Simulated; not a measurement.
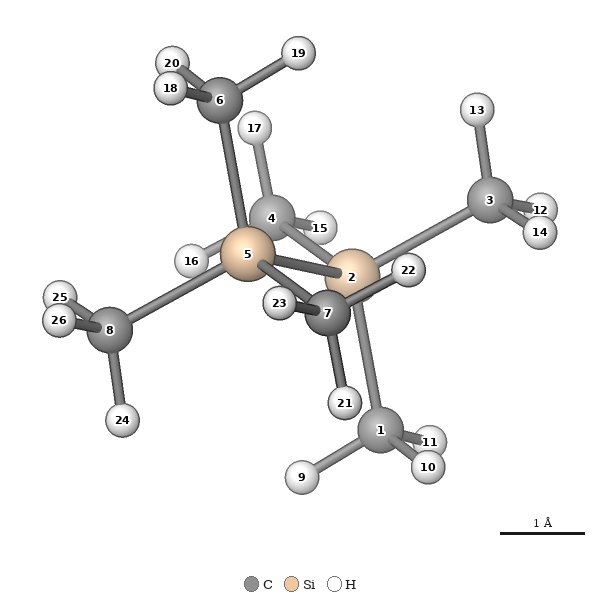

The structure as given in the input (ball-and-stick view, seen at a tilt; atoms are numbered from 1 in the order of the input). Bond lengths as drawn: C–H 1.11 Å, C–Si 1.90 Å and Si–Si 2.36 Å.

# C₆H₁₈Si₂: geometry relaxation

C₆H₁₈Si₂, computed with RKS PBE0-D4/def2-TZVP.

Figures and captions count atoms from 1; the log counts them from 0 in places.

**Input**
```yaml
crystal:
  periodic: [false, false, false]
  atoms:
    - { symbol: C, position_ang: [-1.80551613, -0.73638449, -1.65692527] }
    - { symbol: Si, position_ang: [-1.16509454, -0.18725718, 0.04858139] }
    - { symbol: C, position_ang: [-2.05787448, 1.41313836, 0.5605687] }
    - { symbol: C, position_ang: [-1.55048907, -1.54652651, 1.3230569] }
    - { symbol: Si, position_ang: [1.16469918, 0.18680645, -0.04970606] }
    - { symbol: C, position_ang: [1.80425135, 0.74103936, 1.65446116] }
    - { symbol: C, position_ang: [1.55053342, 1.5424392, -1.32789907] }
    - { symbol: C, position_ang: [2.05795633, -1.41485056, -0.55690394] }
    - { symbol: H, position_ang: [-1.31543158, -1.67565628, -1.98682626] }
    - { symbol: H, position_ang: [-1.60857818, 0.03674378, -2.42811368] }
    - { symbol: H, position_ang: [-2.90108453, -0.91703459, -1.63014306] }
    - { symbol: H, position_ang: [-3.15613123, 1.25545987, 0.61167674] }
    - { symbol: H, position_ang: [-1.71902796, 1.76090307, 1.55830282] }
    - { symbol: H, position_ang: [-1.86661198, 2.23024196, -0.16536433] }
    - { symbol: H, position_ang: [-2.6433691, -1.7353069, 1.38319924] }
    - { symbol: H, position_ang: [-1.05613082, -2.50258799, 1.05329689] }
    - { symbol: H, position_ang: [-1.20046198, -1.25878513, 2.33593999] }
    - { symbol: H, position_ang: [2.8997546, 0.92205581, 1.62754652] }
    - { symbol: H, position_ang: [1.31368999, 1.6810672, 1.98148004] }
    - { symbol: H, position_ang: [1.60734632, -0.02992099, 2.42782687] }
    - { symbol: H, position_ang: [1.20190738, 1.25126514, -2.3402757] }
    - { symbol: H, position_ang: [1.0551837, 2.49898487, -1.06168278] }
    - { symbol: H, position_ang: [2.64335391, 1.73179042, -1.38730948] }
    - { symbol: H, position_ang: [1.7195975, -1.76522523, -1.55390119] }
    - { symbol: H, position_ang: [1.8664297, -2.23010304, 0.17102414] }
    - { symbol: H, position_ang: [3.1562082, -1.2571466, -0.60797057] }
basis:
  gaussian: { orbitals: def2-TZVP }
hamiltonian:
  xc: pbe0
  dispersion: d4
relax:
  f_tol: 0.004
  max_steps: 150
```

Launched with:
```bash
dft run input.yaml --threads 8 --pin off --max-ram 22528MiB --backend cpu --events-out ev --progress --plain --runs-dir out
```

**What the program printed**
```
The last accepted step is kept in [file] (removed where the run ends without a failure and the disk answers)
Engine: dft, aarch64-unknown-linux-gnu
Functional definition: PBE0
  parameter a = 0.25
  parameter kappa = 0.804
  parameter beta = 0.06672455060314922
  exchange = (1 - a)*pbe_x(kappa = kappa, mu = beta*pi^2/3) + a*exact_x
  correlation = pbe_c(beta = beta)
2408 factors; their error is unknown
mean field evaluation 1: about -22236.3840 eV, gradient 1.1e2 eV
mean field evaluation 2: about -22229.1771 eV, gradient 1.1e2 eV
mean field evaluation 4: about -22261.3322 eV, gradient 2.1e0 eV
mean field evaluation 8: about -22261.3470 eV, gradient 6.7e-2 eV
mean field evaluation 16: about -22261.3865 eV, gradient 6.5e-5 eV
mean field -22261.38646001 eV, -818.0908630956 hartree, gradient 6.5e-5 eV, S^2 0.000000; 0 other end points of the search recorded, 0 dependent functions left out
the calculation of the forces begins
reference -22261.38650607 eV, -818.0908647885 hartree; 41, 41 occupied and 327, 327 virtual orbitals, 2408 factors
relax step   1: F+E_penalty+E_count = -22261.98725175 eV  Δ(F+E_penalty+E_count) = +0.000e0 eV  max|allowed force component| = 5.255e-1 eV/Å  Δτ_max = 0.0000 Å  (27 SCF iters, accepted)
these checks for a lower state are left out or cut short: starts, cluster_reference, orbital_swaps, neighbouring_geometries, increment
2408 factors; their error is unknown
mean field -22261.47545771 eV, -818.0941337009 hartree, gradient 9.4e-6 eV, S^2 0.000000; 0 other end points of the search recorded, 0 dependent functions left out
the calculation of the forces begins
reference -22261.47550334 eV, -818.0941353776 hartree; 41, 41 occupied and 327, 327 virtual orbitals, 2408 factors
relax step   2: F+E_penalty+E_count = -22262.08092478 eV  Δ(F+E_penalty+E_count) = -9.367e-2 eV  max|allowed force component| = 1.740e-1 eV/Å  Δτ_max = 0.0236 Å  (30 SCF iters, accepted)
these checks for a lower state are left out or cut short: starts, cluster_reference, orbital_swaps, neighbouring_geometries, increment
2408 factors; their error is unknown
mean field -22261.48202853 eV, -818.0943751740 hartree, gradient 8.8e-6 eV, S^2 0.000000; 0 other end points of the search recorded, 0 dependent functions left out
the calculation of the forces begins
reference -22261.48207397 eV, -818.0943768439 hartree; 41, 41 occupied and 327, 327 virtual orbitals, 2408 factors
relax step   3: F+E_penalty+E_count = -22262.09020171 eV  Δ(F+E_penalty+E_count) = -9.277e-3 eV  max|allowed force component| = 1.826e-2 eV/Å  Δτ_max = 0.0134 Å  (30 SCF iters, accepted)
these checks for a lower state are left out or cut short: starts, cluster_reference, orbital_swaps, neighbouring_geometries, increment
2408 factors; their error is unknown
mean field evaluation 32: about -22261.4402 eV, gradient 5.4e-1 eV
mean field -22261.48246416 eV, -818.0943911832 hartree, gradient 8.8e-6 eV, S^2 0.000000; 0 other end points of the search recorded, 0 dependent functions left out
the calculation of the forces begins
reference -22261.48250961 eV, -818.0943928535 hartree; 41, 41 occupied and 327, 327 virtual orbitals, 2408 factors
relax step   4: F+E_penalty+E_count = -22262.09029452 eV  Δ(F+E_penalty+E_count) = -9.281e-5 eV  max|allowed force component| = 1.532e-2 eV/Å  Δτ_max = 0.0040 Å  (30 SCF iters, accepted)
these checks for a lower state are left out or cut short: starts, cluster_reference, orbital_swaps, neighbouring_geometries, increment
2408 factors; their error is unknown
mean field -22261.48247150 eV, -818.0943914528 hartree, gradient 9.6e-6 eV, S^2 0.000000; 0 other end points of the search recorded, 0 dependent functions left out
the calculation of the forces begins
reference -22261.48251695 eV, -818.0943931232 hartree; 41, 41 occupied and 327, 327 virtual orbitals, 2408 factors
relax step   5: F+E_penalty+E_count = -22262.09031299 eV  Δ(F+E_penalty+E_count) = -1.847e-5 eV  max|allowed force component| = 1.989e-3 eV/Å  Δτ_max = 0.0010 Å  (22 SCF iters, accepted)
2408 factors; their error is unknown
mean field evaluation 64: about -22261.4825 eV, gradient 2.4e-5 eV
```

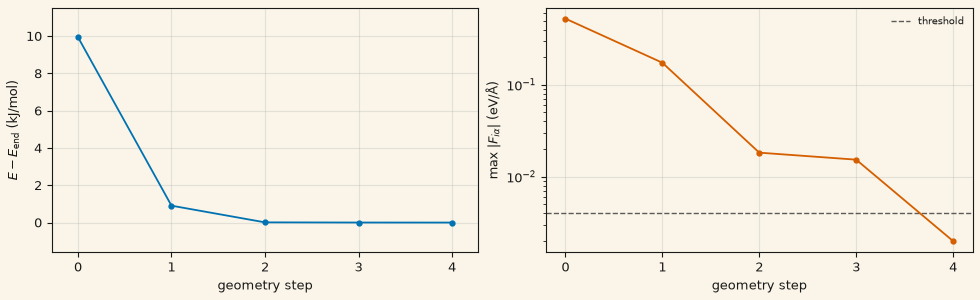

Progress of the relaxation, step by step (the first geometry is step 0 here and step 1 in the log).

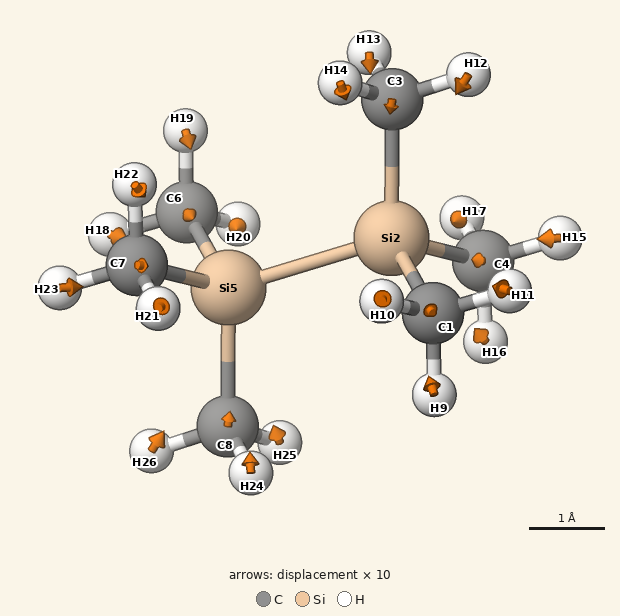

The starting structure with the displacements as orange arrows, magnified 10 times (ball-and-stick view, seen at a tilt). The two geometries are laid on each other by the best rigid fit. The energy falls by 9.94 kJ/mol in 4 geometry steps. Largest force component: 0.53 eV/Å at the start, 0.002 eV/Å at the end. The largest moves after the best rigid fit, 0.035 Å, are those of H11, H12, H15, H18, H23 and H26. By element the largest moves are H 0.035 Å, C 0.022 Å, Si 0.006 Å. Among the contacts that change: C1–Si2 1.903 → 1.883 Å, C1–H10 1.110 → 1.093 Å, Si2–Si5 2.362 → 2.350 Å. (Atoms are counted from 1 in the order of the input.)

```
mean field -22261.48247150 eV, -818.0943914528 hartree, gradient 9.7e-6 eV, S^2 0.000000; 1 other end points of the search recorded, 0 dependent functions left out
the calculation of the forces begins
reference -22261.48251695 eV, -818.0943931232 hartree; 41, 41 occupied and 327, 327 virtual orbitals, 2408 factors
Total energy: -22262.09035845 eV, -818.1167308861 hartree
Atom 0 at    -1.795384    -0.730175    -1.638620 Å, force    -0.001916    -0.000776    -0.001551 eV/Å
Atom 1 at    -1.159358    -0.186334     0.048184 Å, force     0.001619     0.000200    -0.000130 eV/Å
Atom 2 at    -2.044967     1.396451     0.554341 Å, force    -0.001535     0.001440     0.000551 eV/Å
Atom 3 at    -1.543057    -1.531250     1.309013 Å, force    -0.001051    -0.001405     0.001301 eV/Å
Atom 4 at     1.158982     0.185952    -0.049419 Å, force    -0.001618    -0.000211     0.000107 eV/Å
Atom 5 at     1.794242     0.734198     1.636246 Å, force     0.001989     0.000711     0.001525 eV/Å
Atom 6 at     1.543058     1.527677    -1.313528 Å, force     0.001058     0.001415    -0.001328 eV/Å
Atom 7 at     2.044979    -1.398025    -0.551156 Å, force     0.001459    -0.001454    -0.000600 eV/Å
Atom 8 at    -1.313768    -1.655957    -1.964152 Å, force     0.000926     0.000095     0.000340 eV/Å
Atom 9 at    -1.603354     0.031434    -2.398928 Å, force     0.000891     0.000372     0.000230 eV/Å
Atom 10 at    -2.874624    -0.907919    -1.609596 Å, force     0.000009     0.000204     0.000829 eV/Å
Atom 11 at    -3.126544     1.238833     0.604729 Å, force     0.000072    -0.000825    -0.000152 eV/Å
Atom 12 at    -1.712040     1.739900     1.537300 Å, force     0.000743    -0.000369    -0.000039 eV/Å
Atom 13 at    -1.858456     2.201344    -0.161447 Å, force     0.000894    -0.000276    -0.000379 eV/Å
Atom 14 at    -2.620036    -1.715593     1.366682 Å, force    -0.000170     0.000619    -0.000508 eV/Å
Atom 15 at    -1.057329    -2.473851     1.043377 Å, force     0.000773     0.000364    -0.000551 eV/Å
Atom 16 at    -1.199419    -1.248263     2.307431 Å, force     0.000581     0.000584    -0.000223 eV/Å
Atom 17 at     2.873528     0.911676     1.607300 Å, force     0.000005    -0.000249    -0.000842 eV/Å
Atom 18 at     1.312615     1.660948     1.958986 Å, force    -0.000968    -0.000109    -0.000278 eV/Å
Atom 19 at     1.601698    -0.025301     2.398534 Å, force    -0.000919    -0.000361    -0.000208 eV/Å
Atom 20 at     1.200214     1.241889    -2.311421 Å, force    -0.000570    -0.000566     0.000284 eV/Å
Atom 21 at     1.056812     2.470816    -1.050762 Å, force    -0.000789    -0.000322     0.000586 eV/Å
Atom 22 at     2.620010     1.712261    -1.370937 Å, force     0.000171    -0.000608     0.000516 eV/Å
Atom 23 at     1.712265    -1.744254    -1.533214 Å, force    -0.000691     0.000420     0.000028 eV/Å
Atom 24 at     1.858510    -2.200979     0.166816 Å, force    -0.000880     0.000298     0.000395 eV/Å
Atom 25 at     3.126532    -1.240329    -0.601819 Å, force    -0.000083     0.000811     0.000097 eV/Å
Dipole moment:    -0.000000    -0.000001     0.000000 e Å
```

**Trajectory as extended XYZ (Å, eV, eV/Å), 5 frames, from step=1 to step=5**
```
26
Properties=species:S:1:pos:R:3:forces:R:3 step=1 energy=-22261.98725
C    -1.8055   -0.7364   -1.6569   -0.0815  -0.0612  -0.1829
Si   -1.1651   -0.1873    0.0486   -0.2027  -0.0326   0.0081
C    -2.0579    1.4131    0.5606   -0.1094   0.1701   0.0555
C    -1.5505   -1.5465    1.3231   -0.0549  -0.1485   0.1380
Si    1.1647    0.1868   -0.0497    0.2026   0.0326  -0.0084
C     1.8043    0.7410    1.6545    0.0815   0.0616   0.1831
C     1.5505    1.5424   -1.3279    0.0549   0.1483  -0.1380
C     2.0580   -1.4149   -0.5569    0.1092  -0.1700  -0.0555
H    -1.3154   -1.6757   -1.9868   -0.2333   0.4469   0.1621
H    -1.6086    0.0367   -2.4281   -0.0943  -0.3654   0.3716
H    -2.9011   -0.9170   -1.6301    0.5243   0.0863  -0.0131
H    -3.1561    1.2555    0.6117    0.5255   0.0760  -0.0243
H    -1.7190    1.7609    1.5583   -0.1604  -0.1707  -0.4748
H    -1.8666    2.2302   -0.1654   -0.0905  -0.3933   0.3426
H    -2.6434   -1.7353    1.3832    0.5231   0.0900  -0.0285
H    -1.0561   -2.5026    1.0533   -0.2359   0.4576   0.1237
H    -1.2005   -1.2588    2.3359   -0.1674  -0.1324  -0.4846
H     2.8998    0.9221    1.6275   -0.5242  -0.0867   0.0132
H     1.3137    1.6811    1.9815    0.2335  -0.4473  -0.1609
H     1.6073   -0.0299    2.4278    0.0943   0.3643  -0.3726
H     1.2019    1.2513   -2.3403    0.1667   0.1341   0.4842
H     1.0552    2.4990   -1.0617    0.2365  -0.4578  -0.1221
H     2.6434    1.7318   -1.3873   -0.5230  -0.0901   0.0280
H     1.7196   -1.7652   -1.5539    0.1602   0.1718   0.4745
H     1.8664   -2.2301    0.1710    0.0908   0.3926  -0.3433
H     3.1562   -1.2571   -0.6080   -0.5254  -0.0761   0.0244
26
Properties=species:S:1:pos:R:3:forces:R:3 step=2 energy=-22262.08092
C    -1.7998   -0.7323   -1.6446    0.0004  -0.0071  -0.0278
Si   -1.1588   -0.1863    0.0481   -0.1740  -0.0278   0.0077
C    -2.0501    1.4017    0.5565   -0.0046   0.0271   0.0077
C    -1.5464   -1.5365    1.3135    0.0036  -0.0201   0.0202
Si    1.1584    0.1859   -0.0493    0.1740   0.0276  -0.0077
C     1.7986    0.7368    1.6422   -0.0004   0.0072   0.0279
C     1.5464    1.5325   -1.3183   -0.0035   0.0202  -0.0200
C     2.0502   -1.4033   -0.5529    0.0045  -0.0270  -0.0081
H    -1.3160   -1.6618   -1.9713   -0.0646   0.1252   0.0441
H    -1.6063    0.0325   -2.4078   -0.0255  -0.1028   0.1028
H    -2.8834   -0.9106   -1.6161    0.1494   0.0268   0.0048
H    -3.1362    1.2439    0.6069    0.1510   0.0134  -0.0093
H    -1.7157    1.7460    1.5437   -0.0442  -0.0464  -0.1329
H    -1.8622    2.2100   -0.1618   -0.0245  -0.1089   0.0964
H    -2.6277   -1.7219    1.3718    0.1478   0.0317  -0.0142
H    -1.0584   -2.4827    1.0467   -0.0649   0.1275   0.0356
H    -1.2011   -1.2522    2.3159   -0.0458  -0.0380  -0.1350
H     2.8822    0.9152    1.6136   -0.1493  -0.0269  -0.0048
H     1.3145    1.6671    1.9660    0.0646  -0.1253  -0.0437
H     1.6049   -0.0258    2.4075    0.0255   0.1024  -0.1031
H     1.2023    1.2450   -2.3202    0.0456   0.0385   0.1349
H     1.0576    2.4793   -1.0549    0.0651  -0.1276  -0.0351
H     2.6277    1.7184   -1.3761   -0.1478  -0.0317   0.0141
H     1.7162   -1.7504   -1.5392    0.0443   0.0466   0.1329
H     1.8622   -2.2098    0.1676    0.0245   0.1086  -0.0966
H     3.1362   -1.2456   -0.6034   -0.1509  -0.0134   0.0093
26
Properties=species:S:1:pos:R:3:forces:R:3 step=3 energy=-22262.09020
C    -1.7928   -0.7299   -1.6398   -0.0007   0.0044   0.0177
Si   -1.1589   -0.1862    0.0483    0.0183   0.0026  -0.0015
C    -2.0426    1.3979    0.5548    0.0024  -0.0174  -0.0049
C    -1.5404   -1.5317    1.3097   -0.0029   0.0129  -0.0126
Si    1.1585    0.1858   -0.0495   -0.0182  -0.0026   0.0014
C     1.7916    0.7342    1.6373    0.0007  -0.0046  -0.0177
C     1.5404    1.5279   -1.3144    0.0029  -0.0127   0.0127
C     2.0427   -1.3995   -0.5513   -0.0024   0.0175   0.0048
H    -1.3109   -1.6555   -1.9648    0.0021  -0.0045  -0.0001
H    -1.6002    0.0319   -2.3995    0.0006   0.0043  -0.0023
H    -2.8718   -0.9073   -1.6105   -0.0120  -0.0037  -0.0063
H    -3.1238    1.2401    0.6047   -0.0128   0.0045   0.0024
H    -1.7094    1.7405    1.5377    0.0015   0.0003   0.0047
H    -1.8553    2.2025   -0.1608    0.0008   0.0026  -0.0042
H    -2.6171   -1.7158    1.3671   -0.0109  -0.0067   0.0053
H    -1.0542   -2.4737    1.0437    0.0019  -0.0038  -0.0025
H    -1.1965   -1.2482    2.3077    0.0011   0.0025   0.0041
H     2.8706    0.9116    1.6081    0.0120   0.0037   0.0063
H     1.3095    1.6607    1.9595   -0.0021   0.0045   0.0000
H     1.5986   -0.0254    2.3992   -0.0006  -0.0044   0.0024
H     1.1976    1.2413   -2.3119   -0.0011  -0.0025  -0.0041
H     1.0535    2.4704   -1.0516   -0.0019   0.0039   0.0026
H     2.6170    1.7124   -1.3713    0.0109   0.0067  -0.0053
H     1.7099   -1.7450   -1.5334   -0.0015  -0.0003  -0.0047
H     1.8553   -2.2022    0.1665   -0.0008  -0.0026   0.0043
H     3.1239   -1.2417   -0.6014    0.0128  -0.0046  -0.0024
26
Properties=species:S:1:pos:R:3:forces:R:3 step=4 energy=-22262.09030
C    -1.7962   -0.7302   -1.6384    0.0053   0.0012   0.0014
Si   -1.1592   -0.1864    0.0481   -0.0153  -0.0022   0.0014
C    -2.0455    1.3960    0.5544    0.0049  -0.0008  -0.0007
C    -1.5437   -1.5312    1.3087    0.0045   0.0019  -0.0013
Si    1.1588    0.1860   -0.0493    0.0153   0.0022  -0.0014
C     1.7951    0.7344    1.6360   -0.0053  -0.0013  -0.0013
C     1.5438    1.5275   -1.3134   -0.0045  -0.0019   0.0014
C     2.0456   -1.3976   -0.5510   -0.0049   0.0009   0.0006
H    -1.3144   -1.6559   -1.9636    0.0000  -0.0019  -0.0026
H    -1.6038    0.0315   -2.3984   -0.0004   0.0004  -0.0032
H    -2.8755   -0.9078   -1.6092    0.0004   0.0004   0.0015
H    -3.1271    1.2383    0.6045    0.0005  -0.0012  -0.0004
H    -1.7124    1.7389    1.5374   -0.0004   0.0024   0.0019
H    -1.8585    2.2007   -0.1614   -0.0007   0.0031  -0.0004
H    -2.6207   -1.7155    1.3663    0.0001   0.0010  -0.0010
H    -1.0577   -2.4735    1.0428    0.0004  -0.0029   0.0012
H    -1.1999   -1.2479    2.3069    0.0002  -0.0013   0.0028
H     2.8743    0.9118    1.6068   -0.0004  -0.0005  -0.0015
H     1.3131    1.6610    1.9584    0.0000   0.0019   0.0026
H     1.6022   -0.0252    2.3980    0.0004  -0.0004   0.0031
H     1.2009    1.2412   -2.3110   -0.0002   0.0013  -0.0028
H     1.0571    2.4703   -1.0506   -0.0004   0.0029  -0.0012
H     2.6207    1.7121   -1.3706   -0.0001  -0.0010   0.0010
H     1.7127   -1.7434   -1.5331    0.0004  -0.0025  -0.0019
H     1.8585   -2.2004    0.1669    0.0007  -0.0030   0.0004
H     3.1271   -1.2399   -0.6014   -0.0005   0.0012   0.0004
26
Properties=species:S:1:pos:R:3:forces:R:3 step=5 energy=-22262.09031
C    -1.7954   -0.7302   -1.6386   -0.0019  -0.0008  -0.0016
Si   -1.1594   -0.1863    0.0482    0.0016   0.0002  -0.0001
C    -2.0450    1.3965    0.5543   -0.0015   0.0014   0.0006
C    -1.5431   -1.5312    1.3090   -0.0011  -0.0014   0.0013
Si    1.1590    0.1860   -0.0494   -0.0016  -0.0002   0.0001
C     1.7942    0.7342    1.6362    0.0020   0.0007   0.0015
C     1.5431    1.5277   -1.3135    0.0011   0.0014  -0.0013
C     2.0450   -1.3980   -0.5512    0.0015  -0.0015  -0.0006
H    -1.3138   -1.6560   -1.9642    0.0009   0.0001   0.0003
H    -1.6034    0.0314   -2.3989    0.0009   0.0004   0.0002
H    -2.8746   -0.9079   -1.6096    0.0000   0.0002   0.0008
H    -3.1265    1.2388    0.6047    0.0001  -0.0008  -0.0002
H    -1.7120    1.7399    1.5373    0.0007  -0.0004   0.0000
H    -1.8585    2.2013   -0.1614    0.0009  -0.0003  -0.0004
H    -2.6200   -1.7156    1.3667   -0.0002   0.0006  -0.0005
H    -1.0573   -2.4739    1.0434    0.0008   0.0004  -0.0006
H    -1.1994   -1.2483    2.3074    0.0006   0.0006  -0.0002
H     2.8735    0.9117    1.6073    0.0000  -0.0002  -0.0008
H     1.3126    1.6609    1.9590   -0.0010  -0.0001  -0.0003
H     1.6017   -0.0253    2.3985   -0.0009  -0.0004  -0.0002
H     1.2002    1.2419   -2.3114   -0.0006  -0.0006   0.0003
H     1.0568    2.4708   -1.0508   -0.0008  -0.0003   0.0006
H     2.6200    1.7123   -1.3709    0.0002  -0.0006   0.0005
H     1.7123   -1.7443   -1.5332   -0.0007   0.0004   0.0000
H     1.8585   -2.2010    0.1668   -0.0009   0.0003   0.0004
H     3.1265   -1.2403   -0.6018   -0.0001   0.0008   0.0001
```

**Key numbers**

```json
{"quantity": "outcome", "value": "converged"}
{"quantity": "total energy", "value": "−22262.0904 eV"}
{"quantity": "mean-field energy", "value": "−22261.4825 eV"}
{"quantity": "SCF solution under orbital rotations", "value": "stable"}
{"quantity": "largest force (length of the vector) at the end", "value": "0.003 eV/Å"}
{"quantity": "hardware", "value": "8 threads of Arm Neoverse V1, 24 GiB of memory available, shared host"}
{"quantity": "wall time", "value": "52 s (CPU time 6.6 min)"}
{"quantity": "peak memory", "value": "2 GiB"}
```
